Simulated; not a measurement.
# Simulated STM of Co monolayer on Be(0001), started antiferromagnetic, part 4 of 4

Wanted: filled- and empty-state images of Co monolayer on Be(0001), started antiferromagnetic.

Plane-wave DFT, PBE, built-in PAW (the session's first sound run).

So far. Step 2 (Relaxing the slab): The work function of the upper face is 5.14 eV. Step 3 (Images and spectra): Over the biases and setpoints the corrugation runs from 0.0012 to 0.13 Å.

In doubt: warnings of the run leave room for a lower electronic state, so energies may not be the lowest and differences between runs may mislead.

**5. Varying the input: kpoints.mp_grid.grid = [27, 45, 1]**

Level of this step: plane-wave DFT, PBE, built-in PAW; Tersoff-Hamann images.

Another changed input: it repeats the earlier run that gave the images with kpoints.mp_grid.grid from [18, 30, 1] to [27, 45, 1]; its output block differs too.

The input, input.yaml:

```yaml
crystal:
  lattice:
    - [4.58, 0.0, 0.0]
    - [1.145, 1.9831981747, 0.0]
    - [0.0, 0.0, 24.17686]
  atoms:
    - { symbol: Be, position: [0.0, 0.0, 0.3515758457] }
    - { symbol: Be, position: [0.5, 0.0, 0.3515758457] }
    - { symbol: Be, position: [0.33333333, 0.66666667, 0.4257879228] }
    - { symbol: Be, position: [0.83333333, 0.66666667, 0.4257879228] }
    - { symbol: Be, position: [-0.0006514928, 0.0006514928, 0.5004263189] }
    - { symbol: Be, position: [0.4993473687, 0.0006526313, 0.5004267311] }
    - { symbol: Be, position: [0.3321469631, 0.6678530369, 0.5756985455] }
    - { symbol: Be, position: [0.8321435128, 0.6678564872, 0.5756972665] }
    - { symbol: Co, position: [-0.0019160448, 0.0019160448, 0.6514329393], spin: 3.0 }
    - { symbol: Co, position: [0.4980840713, 0.0019159287, 0.6514335013], spin: -3.0 }
magnetization:
  spin_polarized: true
kpoints:
  mp_grid: { grid: [27, 45, 1] }
hamiltonian:
  xc: pbe
scf:
  occupations: { method: fermi_dirac, width: 0.05 }
  convergence: { dr2_threshold: 1.0e-09 }
  n_extra_bands: 22
efield:
  axis: 3
  dipole_correction: true
  ramp_position: 0.97
  ramp_width: 0.06
output:
  band_densities: [{ e_range: [-1.0, 0] }, { e_range: [0, 1.0] }]
  write_potential: true
  write_density: true
  volumetric_format: npy
```

Run with:

```
dft run input.yaml --threads 4 --pin off --max-ram 6144MiB --backend cpu --events-out ev --progress --plain --runs-dir out
```

Numbers of over 12 decimals in the logs are rounded to 6 here.

Output:

```text
[...]
Crystal: 10 atoms, lattice volume = 219.600 Å³
Basis set: ecut = 420 eV, 4315 PW (Γ)
Bands: 47, of which v1, the nominal top of the filled ones, is band 25 counted from 1 (24 counted from 0)
Symmetry: 1 space group operations
k-points: 608 of 1215 (time reversal used)
[...]
Starting moments: Σ|m| = 6 μB on 2 of 10 sites
[...]
SCF iter   1: F=—  HF=-10993.929266 eV  |F-HF|=—  |Δ(HF+E_count)|=         —  Δρ=7.17e-2 (↑7.17e-2 ↓7.17e-2)  dr2=2.08e1  dr2_m=8.46e0  M=0.000 μB ∫|m|=3.013 μB  β_m=0.30  ethr=3.10e-3  p=0.000 e·Å  D=1.19e-6 V/Å  ΔV_dip=-0.00 eV  dr2_dipole=2.41e0  V_vac-E_F(+/−)=8.51/8.51 eV  ⟨swp⟩=10.6  Hψ=417038  notcnv=0  defer=9793
[...]
SCF iter  19: F=-10991.887955 eV  HF=-10991.887955 eV  |F-HF|=2.35e-10  |Δ(HF+E_count)|=  6.18e-11  Δρ=2.08e-7 (↑1.06e-7 ↓2.08e-7)  dr2=2.11e-10  dr2_m=8.06e-12  M=-0.000 μB ∫|m|=0.811 μB  ethr=1.00e-12  p=0.006 e·Å  D=4.85e-3 V/Å  ΔV_dip=-0.12 eV  dr2_dipole=2.02e-11  V_vac-E_F(+/−)=5.14/5.26 eV  ⟨swp⟩=16.5  Hψ=394835  notcnv=0
SCF 1 converged in 19 iterations: F = -10991.887955 eV  dr2 = 2.11e-10
[...]
SCF iter   7: F=-10991.887955 eV  HF=-10991.887955 eV  |F-HF|=6.15e-10  |Δ(HF+E_count)|=   4.91e-9  Δρ=5.01e-7 (↑5.01e-7 ↓2.81e-7)  dr2=4.92e-10  dr2_m=2.82e-10  M=-0.000 μB ∫|m|=0.811 μB  ethr=1.00e-12  p=0.006 e·Å  D=4.85e-3 V/Å  ΔV_dip=-0.12 eV  dr2_dipole=2.83e-12  V_vac-E_F(+/−)=5.14/5.26 eV  ⟨swp⟩=1.3  Hψ=132279  notcnv=0
SCF 2 converged in 7 iterations: F = -10991.887955 eV  dr2 = 4.92e-10
[...]
WARN: The input density's exchange-correlation potential varies sharply where the density is thin. Do not read a vacuum level from v_tot or v_xc, or from such a field of the output density. On a cell that repeats whose density bears no net charge and no dipole along the vacuum's axis use v_es (v_loc + v_h of the components); under efield.dipole_correction with no amplitude use v_es + v_field, which holds any external [...]
SCF converged after 19 iterations
the last check of whether an eigenvalue changes by more than its tolerance under the output density was not made (no_room)
Magnetization: -0.0000 μB (25.0000 up, 25.0000 down)
Absolute magnetization: 0.8109 μB (∫|ρ↑−ρ↓|, with the PAW one-centre terms)
[...]
Per-site moments (μB) at R_I (Å): [(0.000509874, 0.919351), (-0.000509811, 0.919351), (0.000416666, 0.919351), (-0.000416631, 0.919351), (0.0028606, 0.922463), (-0.00286086, 0.922466), (0.00373285, 0.927370), (-0.00373271, 0.927354), (0.368147, 0.931280), (-0.368154, 0.931273)]
Free energy (F): -10991.887955 eV
[...]
Internal energy: -10991.842508 eV  (E = F + TS)
E sigma→0 (E₀):  -10991.865232 eV
Entropy (-TS):   -0.045447 eV (-4.545 meV/atom)
Fermi energy:    0.964350 eV
Dipole field:    D = 0.004856 V/Å  (p = 0.005893 e·Å, saw-weighted, corrected)
Work function:   Φ+ = 5.1379 eV   Φ− = 5.2552 eV
[...]
--- Band table (eV; the first three rows and the last of 1216) ---
  k-point 0 ↑: bands = [... 21 lower, -0.7995, -0.1506, 0.3511, 0.7443, 1.1136, 1.2111, 1.9643, 2.1641, ... 18 higher]
  k-point 1 ↑: bands = [... 21 lower, -0.7903, -0.1684, 0.3490, 0.7412, 1.1156, 1.2196, 1.7744, 2.3379, ... 18 higher]
  k-point 2 ↑: bands = [... 21 lower, -0.7571, -0.2175, 0.3384, 0.7273, 1.1154, 1.2510, 1.5120, 2.5589, ... 18 higher]
  k-point 607 ↓: bands = [... 21 lower, -0.7858, 0.2759, 0.3019, 0.3358, 0.4475, 0.6732, 1.0936, 2.8140, ... 18 higher]
--- Band densities, each state counted as filled ---
  window                                       electrons  max residual (eV)  cut levels
  e_range: [-1, 0]                   2.827984 + 2.827984             6.0e-6           0
  e_range: [0, 1]                    2.239506 + 2.239506             5.0e-4           0
```

Elapsed: 17 min, on 4 threads of AMD EPYC 9R14 (Zen 4), shared host; peak memory 5.4 GiB.

This step gave:

- energy at zero smearing: -10991.8652 eV
- work function, upper face: 5.138 eV
- work function, lower face: 5.255 eV
- dipole along the normal: 0.005893 e·Å
- decay constant at -1 V: 1.318 Å⁻¹
- decay constant at +1 V: 1.102 Å⁻¹
- step between the vacuum levels: -0.1174 eV

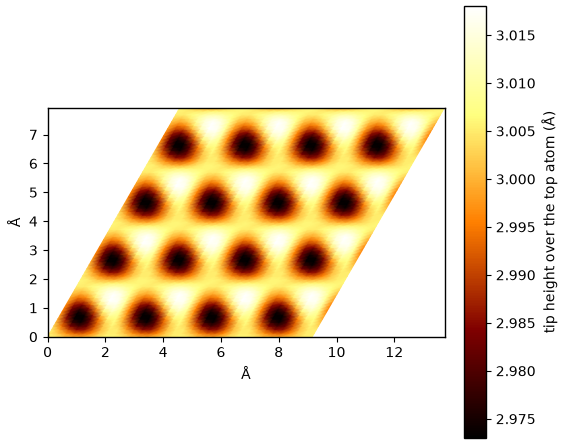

Tip height over the top atom over a1 and a2. Constant current at the density 7.787e-05 e/Å^3, sample bias -1 V. The cell is repeated, with its origin at the lower left corner.

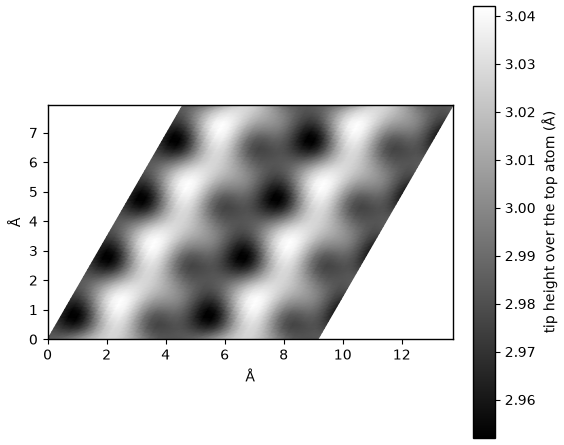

Tip height over the top atom over a1 and a2. Constant current at the density 7.787e-05 e/Å^3, sample bias -1 V, tip polarisation 0.4 along the up spin. The cell is repeated, with its origin at the lower left corner.

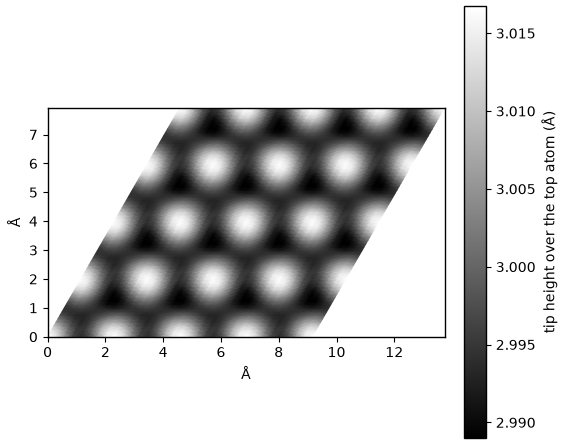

Tip height over the top atom over a1 and a2. Constant current at the density 4.259e-04 e/Å^3, sample bias +1 V. The cell is repeated, with its origin at the lower left corner.

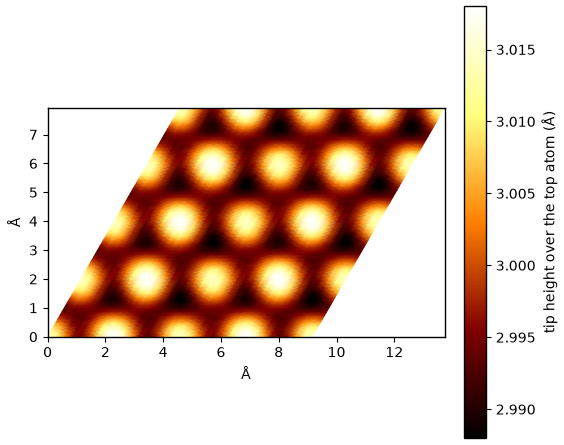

Tip height over the top atom over a1 and a2. Constant current at the density 4.259e-04 e/Å^3, sample bias +1 V, tip polarisation 0.4 along the up spin. The cell is repeated, with its origin at the lower left corner.

```tsv
quantity	this run	earlier run	difference
work function, upper face (eV)	5.138	5.139	-0.0016
work function, lower face (eV)	5.255	5.262	-0.0063
dipole along the normal (e·Å)	0.005893	0.006129	-2.4e-4
decay constant at -1 V (Å⁻¹)	1.318	1.317	8.3e-4
corrugation at -1 V, setpoint from 3 Å (Å)	0.04645	0.04651	-6.6e-5
corrugation at -1 V, setpoint from 3 Å, polarised tip (Å)	0.09154	0.09285	-0.0013
decay constant at +1 V (Å⁻¹)	1.102	1.103	-6.4e-4
corrugation at +1 V, setpoint from 3 Å (Å)	0.02868	0.02928	-6.0e-4
```

What moves beyond 0.01 in its unit (for the dipole 0.5 % and 5e-5 e·Å, for corrugations under 0.1 Å a tenth of their size): dipole along the normal (-0.000236 e·Å).

**6. Summary of results**

| Item | Value |
| --- | --- |
| work function | 5.14 eV |
| filled states, sample bias -0.3 V, setpoint the mean density at 3 Å | corrugation 0.13 Å, highest over Co |
| filled states, sample bias -0.3 V, setpoint the mean density at 5 Å | corrugation 0.014 Å, highest over Be |
| filled states, sample bias -1 V, setpoint the mean density at 3 Å | corrugation 0.047 Å, highest over Be |
| filled states, sample bias -1 V, setpoint the mean density at 5 Å | corrugation 0.0028 Å, too flat to name a site |
| filled states, sample bias -2 V, setpoint the mean density at 3 Å | corrugation 0.0056 Å, too flat to name a site |
| filled states, sample bias -2 V, setpoint the mean density at 5 Å | corrugation 0.0012 Å, too flat to name a site |
| empty states, sample bias +0.3 V, setpoint the mean density at 3 Å | corrugation 0.11 Å, highest over Co |
| empty states, sample bias +0.3 V, setpoint the mean density at 5 Å | corrugation 0.0051 Å, too flat to name a site |
| empty states, sample bias +1 V, setpoint the mean density at 3 Å | corrugation 0.029 Å, highest over Co |
| empty states, sample bias +1 V, setpoint the mean density at 5 Å | corrugation 0.0016 Å, too flat to name a site |
| empty states, sample bias +2 V, setpoint the mean density at 3 Å | corrugation 0.017 Å, highest over Co |
| empty states, sample bias +2 V, setpoint the mean density at 5 Å | corrugation 0.0016 Å, too flat to name a site |

What this shows: The bright spots lie over Co or, by bias and height, over Be in the filled states and over Co in the empty states, with corrugations from 0.0012 to 0.13 Å. Between 3 and 5 Å the density falls as exp(−2κz) with κ from 1.10 to 1.41 Å⁻¹, so the current drops by a factor of 9.1 to 17 per ångström. A spin-polarised tip changes the corrugation; over all biases run the largest change is from 0.014 to 0.068 Å. Atoms of opposite moment, alike to a plain tip, then look different. The Tersoff-Hamann model takes an s-wave tip and leaves out forces between tip and sample. The in-plane cell was held at the value typed in, not relaxed. The program found another magnetic order that lies lower in at least one run, so the order shown is not the ground state. The program flags that a lower electronic or magnetic state may exist in some of these runs, so differences between them are in doubt.

[Logs are printed without paths, hosts, clocks, repeated set-up lines and the standing remarks that a program may print on its own settings, such as how far it seeks lower states.]

[Hosts, paths, dates, database ids (printed as entryN), source tags and the programs' standing remarks are cut or masked in the printed files.]
